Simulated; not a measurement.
## Geometry relaxation of CH8AlPSi (part 1 of 2)

System: CH8AlPSi.
Method: RKS PBE0/6-31G*.

It belongs to a series of runs on one base structure; here: end point B relaxed. Figures and captions count atoms from 1; the log counts them from 0 in places.

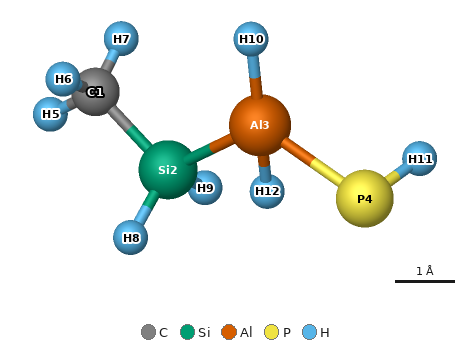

The structure as given in the input (ball-and-stick view, seen at a tilt; atoms are numbered from 1 in the order of the input). Sticks mark near contacts.

### The input
```yaml
crystal:
  periodic: [false, false, false]
  atoms:
    - { symbol: C, position_ang: [-0.024, 2.2302, -0.016] }
    - { symbol: Si, position_ang: [-0.8051, 0.5544, -0.0006] }
    - { symbol: Al, position_ang: [0.8905, -1.0158, 0.3169] }
    - { symbol: P, position_ang: [0.49, -3.2799, 0.413] }
    - { symbol: H, position_ang: [-0.8801, 3.0099, -0.2011] }
    - { symbol: H, position_ang: [0.4343, 2.4931, 0.9367] }
    - { symbol: H, position_ang: [0.6899, 2.3531, -0.8509] }
    - { symbol: H, position_ang: [-1.7364, 0.4719, 1.0905] }
    - { symbol: H, position_ang: [-1.4676, 0.3041, -1.238] }
    - { symbol: H, position_ang: [2.4371, -0.5248, 0.5073] }
    - { symbol: H, position_ang: [0.9698, -3.5605, -0.8735] }
    - { symbol: H, position_ang: [-0.52194, -1.22226, -0.26102] }
basis:
  gaussian: { orbitals: "6-31G*" }
hamiltonian:
  xc: pbe0
relax:
  f_tol: 0.02
  max_steps: 50
```

Hardware: 2 threads of Intel Xeon (Sapphire Rapids), 16 GiB of memory available, shared host.

Launch command:
```bash
dft run input.yaml --threads 2 --pin off --max-ram 3072MiB --backend cpu --events-out ev --progress --plain --runs-dir out
```

### Output
```
The last accepted step is kept in [file] (removed where the run ends without a failure and the disk answers)
Engine: dft, x86_64-unknown-linux-gnu
Functional definition: PBE0
  parameter a = 0.25
  parameter kappa = 0.804
  parameter beta = 0.06672455060314922
  exchange = (1 - a)*pbe_x(kappa = kappa, mu = beta*pi^2/3) + a*exact_x
  correlation = pbe_c(beta = beta)
956 factors; integrals over basis functions are off by at most 6.5e-4 eV
mean field evaluation 1: about -24910.6288 eV, gradient 3.7e1 eV
mean field evaluation 2: about -24907.8046 eV, gradient 4.4e1 eV
mean field evaluation 4: about -24914.2180 eV, gradient 4.0e0 eV
mean field evaluation 8: about -24914.2947 eV, gradient 4.0e-2 eV
mean field evaluation 16: about -24914.2947 eV, gradient 6.0e-5 eV
mean field -24914.29474996 eV, -915.5834445453 hartree, gradient 6.0e-5 eV, S^2 0.000000; 0 other end points of the search recorded, 0 dependent functions left out
the calculation of the forces begins
reference -24914.29478325 eV, -915.5834457688 hartree; 28, 28 occupied and 60, 60 virtual orbitals, 956 factors
relax step   1: F+E_penalty+E_count = -24914.29474996 eV  Δ(F+E_penalty+E_count) = +0.000e0 eV  max|allowed force component| = 3.996e0 eV/Å  Δτ_max = 0.0000 Å  (27 SCF iters, accepted)
these checks for a lower state are left out or cut short: starts, cluster_reference, orbital_swaps, neighbouring_geometries, increment
956 factors; integrals over basis functions are off by at most 6.4e-4 eV
mean field -24915.42073941 eV, -915.6248238945 hartree, gradient 9.5e-6 eV, S^2 0.000000; 0 other end points of the search recorded, 0 dependent functions left out
[... from here on the field's lines of each further geometry are left out, up to the last ...]
relax step   2: F+E_penalty+E_count = -24915.42073941 eV  Δ(F+E_penalty+E_count) = -1.126e0 eV  max|allowed force component| = 1.840e0 eV/Å  Δτ_max = 0.1949 Å  (30 SCF iters, accepted)
relax step   3: F+E_penalty+E_count = -24916.18560539 eV  Δ(F+E_penalty+E_count) = -7.649e-1 eV  max|allowed force component| = 2.477e0 eV/Å  Δτ_max = 0.1908 Å  (29 SCF iters, accepted)
relax step   4: F+E_penalty+E_count = -24916.84836022 eV  Δ(F+E_penalty+E_count) = -6.628e-1 eV  max|allowed force component| = 1.916e0 eV/Å  Δτ_max = 0.1955 Å  (27 SCF iters, accepted)
relax step   5: F+E_penalty+E_count = -24917.27136378 eV  Δ(F+E_penalty+E_count) = -4.230e-1 eV  max|allowed force component| = 1.002e0 eV/Å  Δτ_max = 0.1950 Å  (27 SCF iters, accepted)
relax step   6: F+E_penalty+E_count = -24917.55205277 eV  Δ(F+E_penalty+E_count) = -2.807e-1 eV  max|allowed force component| = 9.780e-1 eV/Å  Δτ_max = 0.1950 Å  (27 SCF iters, accepted)
relax step   7: F+E_penalty+E_count = -24917.74354463 eV  Δ(F+E_penalty+E_count) = -1.915e-1 eV  max|allowed force component| = 6.588e-1 eV/Å  Δτ_max = 0.2000 Å  (26 SCF iters, accepted)
relax step   8: F+E_penalty+E_count = -24917.86590470 eV  Δ(F+E_penalty+E_count) = -1.224e-1 eV  max|allowed force component| = 4.801e-1 eV/Å  Δτ_max = 0.1949 Å  (26 SCF iters, accepted)
relax step   9: F+E_penalty+E_count = -24917.96088097 eV  Δ(F+E_penalty+E_count) = -9.498e-2 eV  max|allowed force component| = 2.411e-1 eV/Å  Δτ_max = 0.2000 Å  (26 SCF iters, accepted)
relax step  10: F+E_penalty+E_count = -24918.00784558 eV  Δ(F+E_penalty+E_count) = -4.696e-2 eV  max|allowed force component| = 1.747e-1 eV/Å  Δτ_max = 0.2000 Å  (27 SCF iters, accepted)
relax step  11: F+E_penalty+E_count = -24918.02607244 eV  Δ(F+E_penalty+E_count) = -1.823e-2 eV  max|allowed force component| = 2.059e-1 eV/Å  Δτ_max = 0.1927 Å  (26 SCF iters, accepted)
relax step  12: F+E_penalty+E_count = -24918.02039457 eV  Δ(F+E_penalty+E_count) = +5.678e-3 eV  max|allowed force component| = 2.595e-1 eV/Å  Δτ_max = 0.1402 Å  (27 SCF iters, rejected (line search))
relax step  13: F+E_penalty+E_count = -24918.03583641 eV  Δ(F+E_penalty+E_count) = -9.764e-3 eV  max|allowed force component| = 6.047e-2 eV/Å  Δτ_max = 0.0683 Å  (27 SCF iters, accepted)
relax step  14: F+E_penalty+E_count = -24918.03693382 eV  Δ(F+E_penalty+E_count) = -1.097e-3 eV  max|allowed force component| = 1.892e-1 eV/Å  Δτ_max = 0.1000 Å  (27 SCF iters, accepted)
relax step  15: F+E_penalty+E_count = -24918.03687714 eV  Δ(F+E_penalty+E_count) = +5.669e-5 eV  max|allowed force component| = 3.630e-1 eV/Å  Δτ_max = 0.1500 Å  (27 SCF iters, rejected (line search))
relax step  16: F+E_penalty+E_count = -24918.04261010 eV  Δ(F+E_penalty+E_count) = -5.676e-3 eV  max|allowed force component| = 6.524e-2 eV/Å  Δτ_max = 0.0670 Å  (27 SCF iters, accepted)
relax step  17: F+E_penalty+E_count = -24918.04309174 eV  Δ(F+E_penalty+E_count) = -4.816e-4 eV  max|allowed force component| = 7.649e-3 eV/Å  Δτ_max = 0.0410 Å  (27 SCF iters, accepted)
the calculation of the forces begins
reference -24918.04324388 eV, -915.7211991563 hartree; 28, 28 occupied and 60, 60 virtual orbitals, 956 factors
relax step  18: F+E_penalty+E_count = -24918.04320951 eV  Δ(F+E_penalty+E_count) = -1.178e-4 eV  max|allowed force component| = 7.555e-3 eV/Å  Δτ_max = 0.0135 Å  (22 SCF iters, accepted)
```

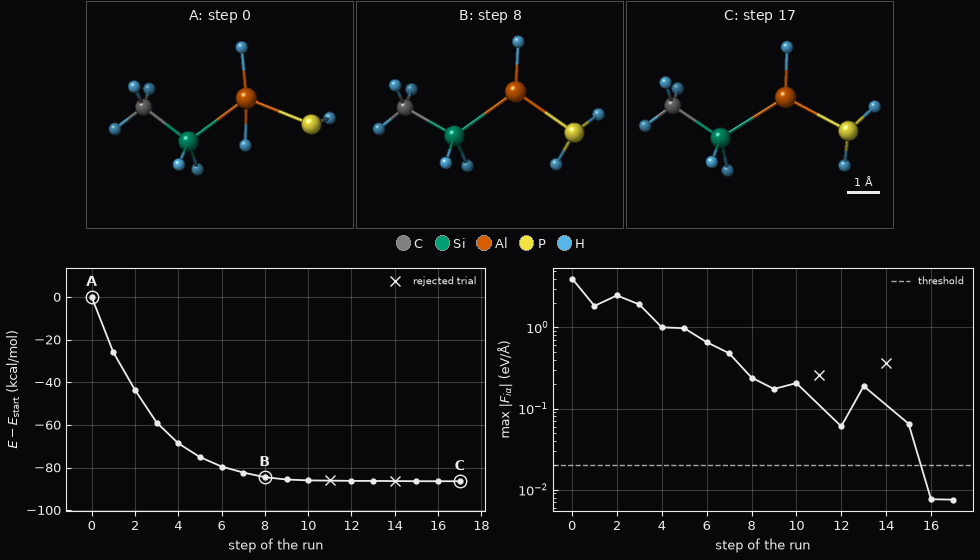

Frames of the relaxation (ball-and-stick view, seen on its broad side) above the curves, on which the letters mark them (the first geometry is step 0 here and step 1 in the log).

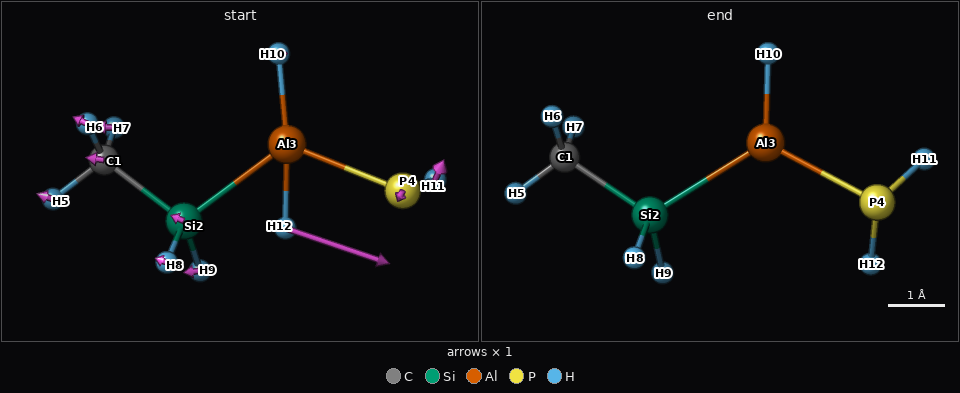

Before (left) and after (right) the relaxation, at one scale (ball-and-stick view, seen on its broad side). The pink arrows give the displacements, at true length. H12 moves most after the best rigid fit: 1.99 Å. By element the largest moves are H 1.99 Å, C 0.35 Å, Si 0.28 Å, P 0.25 Å, Al 0.10 Å. Distances before and after: Al3–H12 1.540 → 2.887 Å, P4–H12 2.390 → 1.422 Å, Si2–Al3 2.333 → 2.460 Å, C1–H5 1.173 → 1.095 Å. New bonds form: P4–H12 (2.39 → 1.42 Å). Bonds break: Al3–H12 (1.54 → 2.89 Å). Among the angles that change: C1–Si2–Al3 107.7° → 115.1°, H8–Si2–H9 110.4° → 105.3°, Si2–C1–H5 107.2° → 110.7°. Over 17 geometry steps the energy falls by 86.4 kcal/mol. The largest force component goes from 4 to 0.0076 eV/Å. The line search rejected the trial steps at points 11, 14 (counted from 0) and went back. (Atoms are counted from 1 in the order of the input.)

```
956 factors; integrals over basis functions are off by at most 6.0e-4 eV
mean field -24918.04320951 eV, -915.7211978934 hartree, gradient 1.6e-5 eV, S^2 0.000000; 1 other end points of the search recorded, 0 dependent functions left out
the calculation of the forces begins
reference -24918.04324388 eV, -915.7211991563 hartree; 28, 28 occupied and 60, 60 virtual orbitals, 956 factors
Total energy: -24918.04324388 eV, -915.7211991563 hartree
Atom 0 at    -0.055150     2.580860     0.007999 Å, force    -0.000398     0.000267     0.003418 eV/Å
Atom 1 at    -0.755347     0.820702     0.048483 Å, force    -0.002404     0.007555    -0.002584 eV/Å
Atom 2 at     0.925484    -0.965925     0.230444 Å, force    -0.000392    -0.006020    -0.003868 eV/Å
Atom 3 at     0.285086    -3.208956     0.305948 Å, force     0.003800    -0.003390    -0.006334 eV/Å
Atom 4 at    -0.862272     3.316317    -0.077129 Å, force     0.004038    -0.004634     0.002030 eV/Å
Atom 5 at     0.509758     2.800133     0.920029 Å, force    -0.002544    -0.002865    -0.005826 eV/Å
Atom 6 at     0.618437     2.716994    -0.844384 Å, force    -0.000273     0.001724     0.001354 eV/Å
Atom 7 at    -1.709743     0.695918     1.196945 Å, force    -0.001408    -0.000719     0.000212 eV/Å
Atom 8 at    -1.581509     0.591424    -1.180185 Å, force     0.001854    -0.000361     0.000393 eV/Å
Atom 9 at     2.482793    -0.681814     0.462026 Å, force     0.000264     0.001856     0.001204 eV/Å
Atom 10 at     1.323774    -3.698675    -0.533609 Å, force    -0.004715     0.003996     0.004082 eV/Å
Atom 11 at    -0.704850    -3.153538    -0.713289 Å, force     0.002177     0.002591     0.005918 eV/Å
Dipole moment:     0.085153     0.273702    -0.197243 e Å
```

### Trajectory as extended XYZ (Å, eV, eV/Å), 18 frames, from step=1 to step=18
```
12
Properties=species:S:1:pos:R:3:forces:R:3 step=1 energy=-24914.29475
C    -0.0240    2.2302   -0.0160   -1.2776   2.2728  -0.9166
Si   -0.8051    0.5544   -0.0006   -0.0860   1.2288   0.4155
Al    0.8905   -1.0158    0.3169    3.9965  -1.5974   1.3546
P     0.4900   -3.2799    0.4130   -1.4570   0.9892   0.2966
H    -0.8801    3.0099   -0.2011    1.4537  -1.2235   0.2853
H     0.4343    2.4931    0.9367    0.2096  -0.0462   0.0301
H     0.6899    2.3531   -0.8509   -0.1199  -0.0061   0.4290
H    -1.7364    0.4719    1.0905   -0.8221  -0.2307   0.7807
H    -1.4676    0.3041   -1.2380   -0.7822  -0.0384  -1.1957
H     2.4371   -0.5248    0.5073   -0.3900   0.4315  -0.3723
H     0.9698   -3.5605   -0.8735    0.5932   0.0050  -0.5199
H    -0.5219   -1.2223   -0.2610   -1.3182  -1.7852  -0.5873
12
Properties=species:S:1:pos:R:3:forces:R:3 step=2 energy=-24915.42074
C    -0.0399    2.2618   -0.0257   -0.5379   0.9958  -0.2715
Si   -0.7986    0.5520    0.0067    0.1443   0.3873   0.2610
Al    1.0061   -1.0794    0.3636    1.6279  -0.2071   0.7897
P     0.3027   -3.2456    0.3713   -0.7667   1.0714  -0.4752
H    -0.8522    3.0137   -0.2026    0.5787  -0.4325   0.1152
H     0.4381    2.5019    0.9270    0.0884   0.0152  -0.0044
H     0.6913    2.3699   -0.8370   -0.0272  -0.0140   0.1414
H    -1.7700    0.4453    1.1055   -0.3669  -0.0850   0.2693
H    -1.4982    0.3289   -1.2638   -0.2999  -0.0815  -0.4041
H     2.4711   -0.4299    0.4608   -0.0407   0.0657  -0.2683
H     1.0122   -3.5272   -0.8522    0.0996   0.1245   0.2024
H    -0.4860   -1.3780   -0.2303   -0.4996  -1.8399  -0.3557
12
Properties=species:S:1:pos:R:3:forces:R:3 step=3 energy=-24916.18560
C    -0.0511    2.2897   -0.0285   -0.0053   0.0368   0.0728
Si   -0.7970    0.5602    0.0195    0.5464   0.0978   0.2559
Al    1.0744   -1.0792    0.4110    0.3308   0.8560   0.4344
P     0.1966   -3.1553    0.3198   -0.6015   0.9564  -0.6224
H    -0.8372    3.0217   -0.2019   -0.0842   0.3017  -0.0295
H     0.4421    2.5135    0.9228    0.0036   0.0689  -0.0307
H     0.6896    2.3759   -0.8298   -0.0067   0.0088   0.0143
H    -1.7947    0.4413    1.1148   -0.2157   0.0108   0.0662
H    -1.5100    0.3257   -1.2695   -0.0678  -0.1038  -0.0448
H     2.5053   -0.4107    0.4325    0.3648  -0.0586  -0.1375
H     1.0245   -3.5018   -0.8291   -0.2821   0.3022   0.3094
H    -0.4660   -1.5676   -0.2383    0.0178  -2.4772  -0.2882
12
Properties=species:S:1:pos:R:3:forces:R:3 step=4 energy=-24916.84836
C    -0.0588    2.3121   -0.0289    0.3328  -0.5396   0.2393
Si   -0.7914    0.5706    0.0317    0.7109   0.0395   0.2441
Al    1.1101   -1.0541    0.4443   -0.2011   1.2826   0.2575
P     0.1358   -3.0722    0.2800   -0.1873  -0.0367  -0.0877
H    -0.8316    3.0336   -0.2018   -0.4663   0.7369  -0.1169
H     0.4438    2.5261    0.9211   -0.0425   0.1171  -0.0457
H     0.6873    2.3808   -0.8260   -0.0154   0.0391  -0.0310
H    -1.8085    0.4450    1.1191   -0.1378   0.0607  -0.0155
H    -1.5091    0.3174   -1.2665    0.0585  -0.1136   0.1230
H     2.5361   -0.4118    0.4205    0.6131  -0.0839  -0.0324
H     1.0077   -3.4731   -0.8138   -0.4229   0.4139   0.1752
H    -0.4449   -1.7610   -0.2565   -0.2420  -1.9159  -0.7100
```

Cost: the PBE0/6-31G* relaxation behind this (12 atoms in its input) took 64 s of wall time on 2 threads of Intel Xeon Platinum 8488C (Sapphire Rapids). The machine was shared, so the time is rough. The program was a development build.
